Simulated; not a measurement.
# What other settings do to the phonons of MgTiTe3 (built on the sites of a database entry of BaTiO3)

Aim: a phonon run on MgTiTe3 (built on the sites of a database entry of BaTiO3) at the usual settings, then tests of other inputs against it.

Method: DFT PBE+D3(BJ), scalar-relativistic, plane waves, PAW.

The structure was built from a prototype and need not be the compound's stable phase.

## Step 1: Starting point

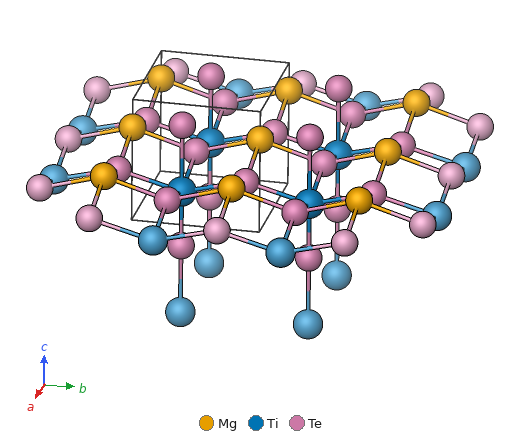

Start, viewed slightly off an axis; magnesium orange, titanium blue, tellurium pink. 2×2×1 cells are drawn. Some periodic images of atoms are drawn too.

## Step 2: Linear response at the zone centre

The cell comes from relaxations at this level that are not shown. The zone centre is the only wavevector solved here; it holds the modes that light can see, as far as symmetry allows. No field response is asked, since the mesh shows no gap.

The input, input.yaml:

```yaml
crystal:
  lattice:
    - [5.4777658673, 0.0, 0.0]
    - [0.0, 5.4777658673, 0.0]
    - [0.0, 0.0, 5.4637026632]
  atoms:
    - { symbol: Mg, position: [0.0, 0.0, -0.2305991639] }
    - { symbol: Ti, position: [0.5, 0.5, 0.4898131398] }
    - { symbol: Te, position: [0.5, 0.5, 0.0402955509] }
    - { symbol: Te, position: [0.5, 0.0, 0.6217452365] }
    - { symbol: Te, position: [0.0, 0.5, 0.6217452365] }
kpoints:
  mp_grid: { grid: [8, 8, 8] }
hamiltonian:
  xc: pbe
  dispersion: d3bj
scf:
  occupations: { method: methfessel_paxton, width: 0.2 }
output:
  eigenvalues: true
phonons:
  method: dfpt
```

Launch:

```sh
$ dft run input.yaml --threads 8 --pin off --max-ram 14336MiB --backend cpu --events-out ev --progress --plain --runs-dir out
```

Numbers of over 12 decimals in the logs are rounded to 6 here.

The log of the run:

```text
zone centre: on kpoints.mp_grid the ground state, and the responses unless they are solved on pairs of k-points, stand on 125 of the mesh's 512 k-points, reduced under 4 symmetry operations, with k and −k counted as one. Each operation leaves every solved displacement unchanged or reverses it
Engine: dft, aarch64-unknown-linux-gnu
Pseudopotentials: kind: paw
Pseudopotential: Mg, paw, valence charge 10, recommended cutoff 420 eV (normal), Mg.paw
Pseudopotential: Ti, paw, valence charge 12, recommended cutoff 420 eV (normal), Ti.paw
Pseudopotential: Te, paw, valence charge 16, recommended cutoff 420 eV (normal), Te.paw
Functional definition: PBE
  parameter kappa = 0.804
  parameter beta = 0.066725
  exchange = pbe_x(kappa = kappa, mu = beta*pi^2/3)
  correlation = pbe_c(beta = beta)
Crystal: 5 atoms, lattice volume = 163.943 Å³
Basis set: ecut = 420 eV, 3191 PW (Γ), exchange–correlation on 80×80×80 points (8 copies of the dense FFT grid, shifted against one another)
Bands: 42, of which v1, the nominal top of the filled ones, is band 35 counted from 1 (34 counted from 0)
Symmetry: 8 space group operations
k-points: 125 of 512 (irreducible under 4 space group operations, time reversal used)
Non-local potential: Mg, projectors of the file, l = 0: 3, l = 1: 2, l = 2: 1
Non-local potential: Ti, projectors of the file, l = 0: 3, l = 1: 2, l = 2: 3, l = 3: 1
Non-local potential: Te, projectors of the file, l = 0: 2, l = 1: 2, l = 2: 2, l = 3: 2
PAW form: soft (Blöchl's): semilocal exchange-correlation on the pseudo side does not see the compensation charge
PAW one-centre angular grid: Mg, 110 points (default); XC on 64 Gauss nodes
PAW one-centre angular grid: Ti, 590 points (default); XC on 64 Gauss nodes
PAW one-centre angular grid: Te, 590 points (default); XC on 64 Gauss nodes
Initial density: superposition of atomic densities (neutral atoms: chi_scale 0, normalization atom), corrected by the library's trained network
Initial wavefunctions: pseudopotential atomic-orbital guess
Functional: x = pbe(κ = 0.804, μ = 0.219515), c = pbe(β = 0.066725)
SCF iter   1: F=—  HF=-25366.908500 eV  |F-HF|=—  |Δ(HF+E_count)|=         —  Δρ=4.54e-3  dr2=2.54e-2  ethr=1.77e-3  ⟨swp⟩=7.0  Hψ=20757  notcnv=0
preconditioner: auto → none  [metal: Δε(μ)=0.068 eV  Ē_g=6.356 eV  σ=0.200 eV  W_gap=0.28  n_scr=32 (ndim 8)  ℏωp=14.2 eV  f_vac=0.153  D(μ)=1.05/eV (n_scr^D=0)  sad-step TF]
SCF iter   2: F=—  HF=-25366.904446 eV  |F-HF|=—  |Δ(HF+E_count)|=   4.05e-3  S|Δr|=    0.00e0  Δρ=2.39e-3  dr2=8.47e-3  ethr=3.63e-5  ⟨swp⟩=2.2  Hψ=10260  notcnv=0
SCF iter   3: F=—  HF=-25366.918052 eV  |F-HF|=—  |Δ(HF+E_count)|=   1.36e-2  S|Δr|=    0.00e0  Δρ=7.05e-3  dr2=1.69e-1  ethr=1.21e-5  ⟨swp⟩=2.0  Hψ=9641  notcnv=0  recentre
SCF iter   4: F=—  HF=-25366.905020 eV  |F-HF|=—  |Δ(HF+E_count)|=   1.30e-2  S|Δr|=    0.00e0  Δρ=1.63e-3  dr2=8.69e-3  ethr=1.21e-5  ⟨swp⟩=2.0  Hψ=9842  notcnv=0
SCF iter   5: F=—  HF=-25366.904370 eV  |F-HF|=—  |Δ(HF+E_count)|=   6.51e-4  S|Δr|=    0.00e0  Δρ=2.99e-4  dr2=9.15e-5  ethr=1.21e-5  ⟨swp⟩=1.1  Hψ=5256  notcnv=0
SCF iter   6: F=—  HF=-25366.904442 eV  |F-HF|=—  |Δ(HF+E_count)|=   7.20e-5  S|Δr|=    0.00e0  Δρ=6.11e-5  dr2=5.82e-6  ethr=1.31e-7  ⟨swp⟩=2.7  Hψ=9805  notcnv=0
SCF iter   7: F=—  HF=-25366.904442 eV  |F-HF|=—  |Δ(HF+E_count)|=   2.86e-7  S|Δr|=    0.00e0  Δρ=1.76e-5  dr2=5.46e-7  ethr=8.31e-9  ⟨swp⟩=2.3  Hψ=8329  notcnv=0
SCF iter   8: F=—  HF=-25366.904442 eV  |F-HF|=—  |Δ(HF+E_count)|=   2.02e-7  S|Δr|=    0.00e0  Δρ=7.55e-6  dr2=1.83e-7  ethr=7.80e-10  ⟨swp⟩=2.3  Hψ=9188  notcnv=0
SCF iter   9: F=—  HF=-25366.904442 eV  |F-HF|=—  |Δ(HF+E_count)|=   1.37e-8  S|Δr|=    0.00e0  Δρ=1.18e-6  dr2=2.45e-9  ethr=2.61e-10  ⟨swp⟩=2.0  Hψ=6002  notcnv=0
SCF iter  10: F=—  HF=-25366.904442 eV  |F-HF|=—  |Δ(HF+E_count)|=   1.58e-9  S|Δr|=    0.00e0  Δρ=4.78e-7  dr2=6.59e-10  ethr=3.49e-12  ⟨swp⟩=2.0  Hψ=9380  notcnv=0
SCF iter  11: F=—  HF=-25366.904442 eV  |F-HF|=—  |Δ(HF+E_count)|=  1.46e-11  S|Δr|=    0.00e0  Δρ=1.22e-7  dr2=2.00e-11  ethr=1.00e-12  ⟨swp⟩=2.0  Hψ=6447  notcnv=0
SCF iter  12: F=-25366.904442 eV  HF=-25366.904442 eV  |F-HF|=0.00e0  |Δ(HF+E_count)|=  2.91e-11  S|Δr|=    0.00e0  Δρ=4.46e-8  dr2=2.56e-12  ethr=1.00e-12  ⟨swp⟩=8.9  Hψ=25956  notcnv=0
SCF 1 converged in 12 iterations: F = -25366.904442 eV  dr2 = 2.56e-12
  greatest PAW one-centre occupation: 1.000 electrons in one spin orbital (limit 2), on the Mg atom at site 0 (counted from 0), in its partial waves of l = 0
DFPT response loops at Γ: preconditioner auto → none (partly filled bands, converged f_vac=0.155); β = 0.50; Broyden in place of MSR1
SCF converged after 12 iterations
Stability not checked: this state was not tested for a lower state beside it, because cold or Methfessel-Paxton smearing, or corrected tetrahedra, fill the levels in a way that the test cannot read (fill_not_monotonic; see scf.lower_state_search)
Free energy (F): -25366.904442 eV
Harris-Foulkes:  -25366.904442 eV  (|F-HF|=0.00e0)
Internal energy: -25366.912487 eV  (E = F + TS)
E sigma→0 (E₀):  -25366.906453 eV
Entropy (-TS):   0.008045 eV (1.609 meV/atom)
Fermi energy:    7.057950 eV
Step filling:    the computed levels leave a gap of 0.0000 eV = 0.0 smearing widths at the electron count; against every level under it full and every level over it empty, smearing changes F+E_penalty+E_count by +2.878 meV and its σ→0 estimate by +0.867 meV
--- Per-component energies (eV) ---
  E_band       = -1447.167998
  E_kinetic    = 890.353002
  E_local      = -7856.985851  (includes V_loc(G=0)·N_el)
  E_nonlocal   = -825.154220
  E_hartree    = 4079.303202
  E_xc         = -499.148233
  E_vxc        = -471.569471  (∫ρ·V_xc dr)
  E_paw        = -15329.091560  (= ΣΔE_a)
  E_vpaw       = -1342.417441  (= ΣTr[D̂ρ^β])
  E_aug_tail   = -0.000479  (compensation charges beyond the density's cutoff)
  E_ewald      = -5824.441446
  E_disp       = -1.746901  (pairwise vdW)
  E_smearing   = 0.008045  (= −TS)
  E_closure    = 0.000000  (closes the sum)
  Σ components = -25366.904442   (vs F -25366.904442, Δ=0.00e0)
--- Band table (eV; the first three rows and the last of 125) ---
  k-point 0: bands = [... 31 lower, 5.5983, 5.7595, 6.0065, 6.0065, 6.9699, 7.4166, 8.3007, 8.3007, ... 3 higher]
  k-point 1: bands = [... 31 lower, 5.5330, 5.5409, 6.0231, 6.0231, 6.9744, 7.4975, 8.3282, 8.3282, ... 3 higher]
  k-point 2: bands = [... 31 lower, 5.2320, 5.4090, 6.0517, 6.0517, 6.9853, 7.7095, 8.3100, 8.3873, ... 3 higher]
  k-point 124: bands = [... 31 lower, 4.7115, 6.6513, 7.0220, 7.1368, 7.1368, 8.3989, 8.3989, 8.4242, ... 3 higher]
--- Phonons (Γ-DFPT): 9 representative perturbations + reference, on 125 of 512 k-points (Σ response iterations 32) ---
  k mesh reduced under 4 symmetry operations, with k and −k counted as one. Each operation leaves every solved displacement unchanged or reverses it
  ASR residual: 5.168e-5 → 0.000e0 eV/Å²; symmetrization residual: 1.042e-5 eV/Å²
  pairwise dispersion correction: d3bj (s6 = 1.0, s8 = 0.7875, a1 = 0.4289, a2_bohr = 4.4407), with the weights of each atom's references fixed at the reference crystal's, and the forces and stress that the weights' published response gives there kept as a pressure on the atom's counted neighbours (hamiltonian.dispersion)
  ASR residual per site (eV/Å²): 2.74e-5 3.92e-5 5.17e-5 3.68e-6 3.68e-6
  Γ frequencies (cm⁻¹): -41.71 -41.71 0.00 0.00 0.00 35.51 84.73 84.73 89.42 122.03 191.01 191.01 214.68 214.68 315.23
  non-analytic LO–TO correction: not included (Born effective charges unavailable; polar crystals: no LO–TO splitting at Γ)
```

Elapsed: 1.9 min, on 8 threads of Arm Neoverse V2, shared host; peak memory 3 GiB; 14 min of CPU time.

The column dr2 measures how far the density is from self-consistency, as an energy; F and HF (Harris–Foulkes) agree once it is small.

This step gave:

- volume per atom: 32.79 Å³
- gap on the k-mesh: 0 eV
- sum-rule residual before enforcement: 5.17e-5 eV/Å²
- point group: 4mm
- highest optical mode at the zone centre (no LO-TO term): 315.2 cm⁻¹
- lowest optical zone-centre mode: -41.71 cm⁻¹

Patterns of degenerate modes are one choice out of their space. The modes at Γ (shares of kinetic energy by element, %) (negative means imaginary):

```csv
mode,frequency (cm⁻¹),symmetry,Mg %,Ti %,Te %
1,-41.7,E,11,9,81
2,-41.7,E,11,9,81
3,0.0,acoustic,5,11,84
4,0.0,acoustic,5,11,84
5,0.0,acoustic,5,11,84
6,35.5,B1,0,0,100
7,84.7,E,1,21,79
8,84.7,E,1,21,79
9,89.4,A1,6,14,79
10,122.0,A1,88,0,12
11,191.0,E,7,57,35
12,191.0,E,7,57,35
13,214.7,E,76,3,21
14,214.7,E,76,3,21
15,315.2,A1,0,75,25
```

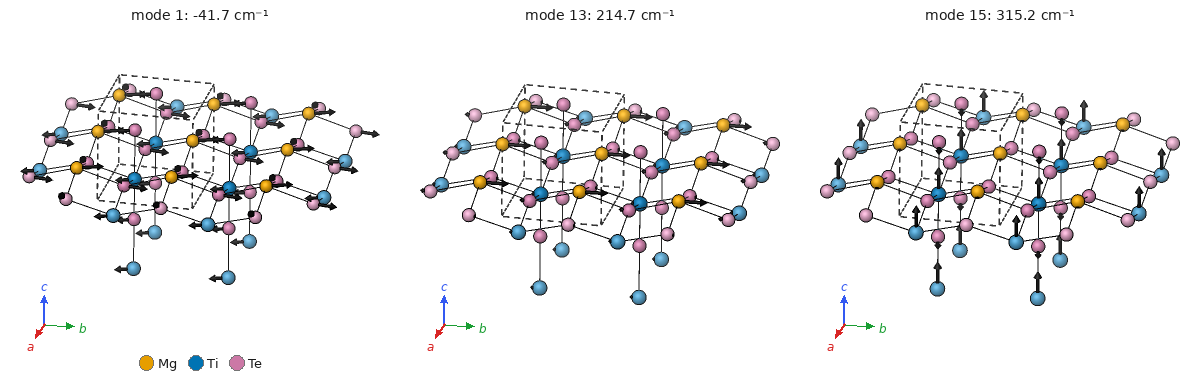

Displacement patterns of modes 1, 13 and 15 at Γ; arrows are exaggerated. 2×2×1 cells are drawn. Some periodic images of atoms are drawn too.

Before it was imposed, the acoustic sum rule was missed by 5.2e-5 eV/Å². Small misses are needed for a sound result but don't prove that mesh and cutoff are converged. The lowest optical mode is imaginary, 41.7i cm⁻¹, so the energy falls along it.

## Step 3: Test: a smaller cell

The change under test: a smaller cell. A smaller cell should stiffen most modes. Against the base run the input also has a 2×2×2 q mesh and a cap on SCF iterations.

input.yaml, as its differences from that of step 2:

```diff
@@ -2,5 +2,5 @@
   lattice:
-    - [5.4777658673, 0.0, 0.0]
-    - [0.0, 5.4777658673, 0.0]
-    - [0.0, 0.0, 5.4637026632]
+    - [5.203877574, 0.0, 0.0]
+    - [0.0, 5.203877574, 0.0]
+    - [0.0, 0.0, 5.19051753]
   atoms:
@@ -18,2 +18,3 @@
   occupations: { method: methfessel_paxton, width: 0.2 }
+  max_iter: 80
 output:
@@ -22 +23,9 @@
   method: dfpt
+  qmesh: [2, 2, 2]
+  temperatures: { t_max: 1000, t_step: 50 }
+  qpath:
+    path:
+      - [[0.0, 0.0, 0.0], [0.0, 0.5, 0.0], [0.5, 0.5, 0.0], [0.0, 0.0, 0.0], [0.0, 0.0, 0.5], [0.0, 0.5, 0.5], [0.5, 0.5, 0.5], [0.0, 0.0, 0.5]]
+      - [[0.0, 0.5, 0.0], [0.0, 0.5, 0.5]]
+      - [[0.5, 0.5, 0.0], [0.5, 0.5, 0.5]]
+    npoints: 10
```

The log of the run:

```text
Warning: phonons: the dynamical matrix that this run interpolates holds no multipole term above the dipole-dipole one, and a site of this crystal is no centre of inversion, so its interpolated transverse optical and acoustic branches and sound speeds can stay off near Gamma, and the density of states and the thermodynamics with them. What a run solves at a wave vector of phonons.qpoints, Gamma apart, where the deck admits one, is free of this, and under fd what a larger phonons.supercell samples
[...]
Crystal: 5 atoms, lattice volume = 140.561 Å³
Basis set: ecut = 420 eV, 2777 PW (Γ), exchange–correlation on 72×72×72 points (8 copies of the dense FFT grid, shifted against one another)
Bands: 42, of which v1, the nominal top of the filled ones, is band 35 counted from 1 (34 counted from 0)
Symmetry: 8 space group operations
k-points: 75 of 512 (time reversal used)
[...]
SCF iter   1: F=—  HF=-25366.297660 eV  |F-HF|=—  |Δ(HF+E_count)|=         —  Δρ=4.73e-3  dr2=2.32e-2  ethr=1.77e-3  ⟨swp⟩=6.8  Hψ=12613  notcnv=0
[...]
SCF iter  11: F=-25366.293418 eV  HF=-25366.293418 eV  |F-HF|=3.64e-12  |Δ(HF+E_count)|=  5.46e-11  S|Δr|=    0.00e0  Δρ=4.88e-8  dr2=3.66e-12  ethr=1.00e-12  ⟨swp⟩=10.7  Hψ=16249  notcnv=0
SCF 1 converged in 11 iterations: F = -25366.293418 eV  dr2 = 3.66e-12
[...]
iter 1 solved again at ethr=2.85e-7 eV; its pass at ethr=3.10e-3 eV (dr2=1.99e-4 eV) is discarded
SCF iter   1: F=—  HF=-25366.293426 eV  |F-HF|=—  |Δ(HF+E_count)|=         —  Δρ=8.58e-7  dr2=7.60e-10  ethr=2.85e-7  ⟨swp⟩=3.3  Hψ=21877  notcnv=0
eigensolver tolerance schedule: the retry pair's looser diagonalisation over-reported the residual by 262502.92 of it (diagonalisation noise at an unbounded share of the residual, at the tolerance the schedule requests for it); recorded, not acted on — ethr = c·dr2/N_el stays at c = 1.0e-1
[...]
SCF iter   2: F=—  HF=-25366.293418 eV  |F-HF|=—  |Δ(HF+E_count)|=   7.77e-6  S|Δr|=    0.00e0  Δρ=1.40e-6  dr2=2.64e-9  ethr=1.09e-12  ⟨swp⟩=4.1  Hψ=10795  notcnv=0
[...]
SCF iter   7: F=-25366.293418 eV  HF=-25366.293418 eV  |F-HF|=3.64e-12  |Δ(HF+E_count)|=  1.09e-11  S|Δr|=    0.00e0  Δρ=2.06e-8  dr2=4.39e-13  ethr=1.00e-12  ⟨swp⟩=2.4  Hψ=9357  notcnv=0
SCF 2 converged in 7 iterations: F = -25366.293418 eV  dr2 = 4.39e-13
phonons: the bands overlap, so this run is a metal and interpolates without the dipole-dipole term. If the crystal is really an insulator or semiconductor, its LO-TO splitting is missing
NSCF: frozen V_eff on 75 k-points
[...]
DFPT response loops at q = (0, 0, 0) (fractional): preconditioner auto → Kerker (q_TF=auto, 2.429 Å⁻¹) (partly filled bands, converged f_vac=0.126); β = 1.00, the filter's whole step (`scf.mixing.beta` (0.50) is not read by the response loops under this deck's `scf.mixing.preconditioner`; to damp them name `kerker` or `kerker_dos`, under which they read `scf.mixing.beta`, and type it under 1.00, their step now; both keys bind the ground state too); Broyden in place of MSR1
[...]
SCF converged after 11 iterations
[...]
Free energy (F): -25366.293418 eV
[...]
Internal energy: -25366.297454 eV  (E = F + TS)
E sigma→0 (E₀):  -25366.294427 eV
Entropy (-TS):   0.004035 eV (0.807 meV/atom)
Fermi energy:    8.976282 eV
[...]
--- Band table (eV; the first three rows and the last of 75) ---
  k-point 0: bands = [... 31 lower, 7.3145, 7.6829, 7.7873, 7.7873, 8.7757, 9.5473, 10.4482, 10.4482, ... 3 higher]
  k-point 1: bands = [... 31 lower, 7.2318, 7.4433, 7.8560, 7.8560, 8.7828, 9.6442, 10.4856, 10.4856, ... 3 higher]
  k-point 2: bands = [... 31 lower, 6.8452, 7.0448, 7.9553, 7.9553, 8.8003, 9.9151, 10.5676, 10.5676, ... 3 higher]
  k-point 74: bands = [... 31 lower, 6.3793, 8.6997, 8.7130, 9.1833, 9.1833, 10.4078, 10.6411, 10.6411, ... 3 higher]
--- Phonons (Γ-DFPT): 9 representative perturbations + reference (Σ response iterations 32) ---
  ASR residual: 5.144e-5 → 0.000e0 eV/Å²; symmetrization residual: 1.237e-5 eV/Å²
[...]
ASR residual per site (eV/Å²): 3.21e-5 8.23e-6 5.14e-5 3.06e-5 3.06e-5
[...]
--- Phonons (arbitrary-q DFPT): 6 irreducible q on the 2×2×2 mesh ---
  q = [0.0000, 0.0000, 0.0000] (star 1, of the zone-centre solve; hermiticity 1.03e-6, symmetrization 4.95e-12): -70.76 -70.76 -0.00 -0.00 0.00 23.06 82.18 82.18 96.04 107.18 263.81 263.81 299.34 299.34 416.55
  q = [0.0000, 0.0000, -0.5000] (star 1, 9 solved perturbations in 975 linear systems a pass and spin channel, the states on 125 of 512 k-point pairs; hermiticity 2.06e-4, symmetrization 3.75e-5): -47.31 -47.31 -12.50 -12.50 14.01 54.44 71.21 71.21 117.40 169.03 269.58 269.58 301.33 301.33 403.84
  q = [0.0000, -0.5000, 0.0000] (star 2, 15 solved perturbations on 125 of 512 k-point pairs; hermiticity 1.12e-6, symmetrization 1.38e-8): -32.26 -26.63 11.54 49.24 52.73 68.86 83.19 91.74 158.00 179.55 227.89 265.06 282.81 302.62 423.14
[...]
sum rule: each row above includes the acoustic sum rule's correction from the zone centre's row sums; it moved no ω² by more than (0.60 cm⁻¹)²
  mesh force constants: q→R imaginary residual 3.48e-18; ASR residual 5.144e-5 → 0.000e0 eV/Å²; symmetrization residual 2.487e-14 eV/Å²
  interpolated dispersion: 93 rows × 15 modes
  density of states and harmonic sums: on the 12×12×12 q-mesh, interpolated from the force constants of a 2×2×2 supercell (no non-analytic term)
  largest difference from the sums on the solved wave vectors: F 9.95e-2 eV, S 1.38e-4 and C_V 3.94e-5 eV/K
  zero-point energy: 0.138222 eV/cell   skipped modes (ω ≤ 0): 435, of them read as no rigid motion or as one in doubt: 432 (2.171e0 modes/cell left out, lowest -70.76 cm⁻¹)   left out of the sums: 1.45e-1 of the cell's modes: C_V's classical limit lies that fraction below 3 k_B per atom; for a crystal, a wire or a layer, F and S can be off by more, and a phonons.interpolated_qmesh denser along its periods is the remedy for the sampling
```

Run time: 10 min. Hardware: 8 threads; peak memory 2.3 GiB; 80 min of CPU time.

The run finished. A setting was moved off its sound value on purpose, so it serves as a test and not as the result.

The fault put into the input: a cell 5 % too short on each side.

(Continued in part 2 of 2.)

[Logs are printed without paths, hosts, clocks, repeated set-up lines and the standing remarks that a program may print on its own settings, such as how far it seeks lower states.]

[Hosts, paths, dates, database ids (printed as entryN), source tags and the programs' standing remarks are cut or masked in the printed files.]
